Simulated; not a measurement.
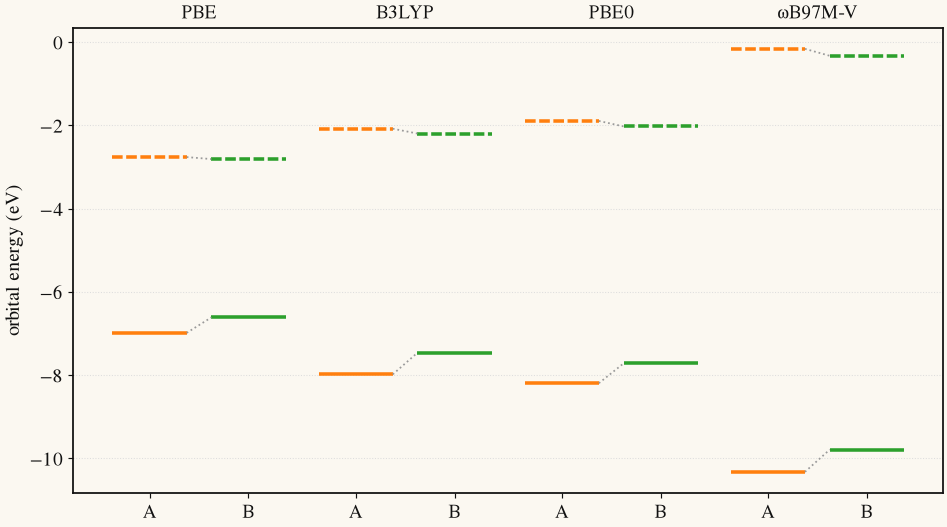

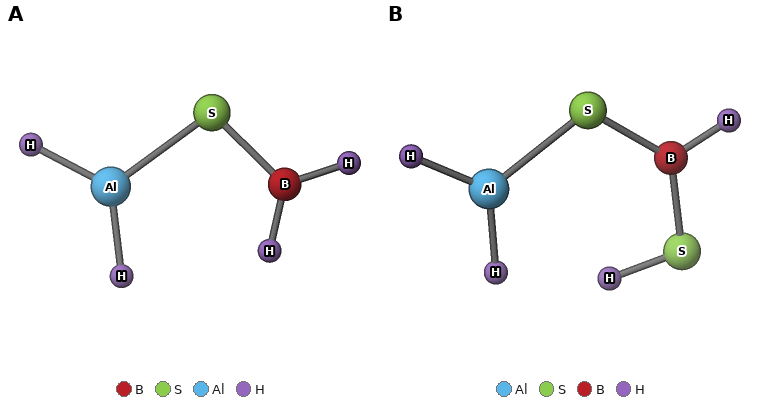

One change: A, AlBH₄S (SMILES B[S][AlH2]), becomes B, AlBH₄S₂ (SMILES [AlH2][S]BS). H on B is replaced by SH. HOMO (solid) and LUMO (dashed) computed in def2-TZVPP at PBE0-D4/def2-TZVP geometries, both minima by their frequencies, gas phase.

**What does the change do to HOMO and LUMO?**

PBE: the HOMO rises by 0.37 eV, the LUMO falls by 0.05 eV, and the separation goes from 4.22 to 3.80 eV. B3LYP: the HOMO rises by 0.52 eV, the LUMO falls by 0.12 eV, and the separation goes from 5.90 to 5.26 eV. PBE0: the HOMO rises by 0.48 eV, the LUMO falls by 0.13 eV, and the separation goes from 6.30 to 5.69 eV. ωB97M-V: the HOMO rises by 0.53 eV, the LUMO falls by 0.17 eV, and the separation goes from 10.16 to 9.46 eV.

**Do the functionals agree on the effect?**

They agree on the direction for both levels; the HOMO shift lies between 0.37 and 0.53 eV and the LUMO shift between −0.17 and −0.05 eV, while the separations themselves differ by up to 5.9 eV between functionals.

Note: one conformer of each flexible molecule.
